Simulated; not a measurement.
# Electron bands of PtSeS

A single layer of PtSeS with a hexagonal cell, 2.6 Å from its lowest to its highest nuclei, with a = 3.624 Å in the plane. These bands were taken from a PBE calculation by the program (a plane-wave cutoff of 420 eV and 6 × 6 × 1 k-points). Dots are the computed points. Zero is the top of the valence band.

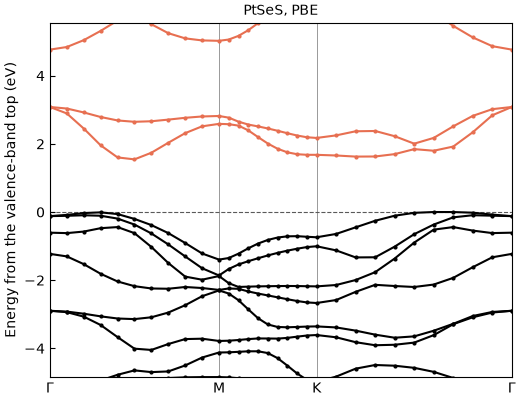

Along this path the valence-band top lies between Γ and K (about 40 % of the way from Γ) and the conduction-band bottom between M and Γ (about 50 % of the way from M). The gap between them is 1.54 eV and indirect; the smallest vertical gap is 1.66 eV, between Γ and M (about 40 % of the way from Γ). Another maximum, between Γ and M (about 30 % of the way from Γ), lies only 10 meV lower. PBE as a rule gives too small a gap, so the measured one is probably larger. Spin–orbit coupling is left out.

```
point  highest filled (eV)  lowest empty (eV)  difference (eV)
    Γ                −0.12               3.08             3.20
    M                −1.40               2.59             3.98
    K                −0.74               1.68             2.42
```

Run time: 5.5 s on 4 threads of Arm Neoverse V1, shared host (SCF and bands, PBE, PtSeS, 3 atoms, k-mesh 6×6×1, cutoff 420 eV).
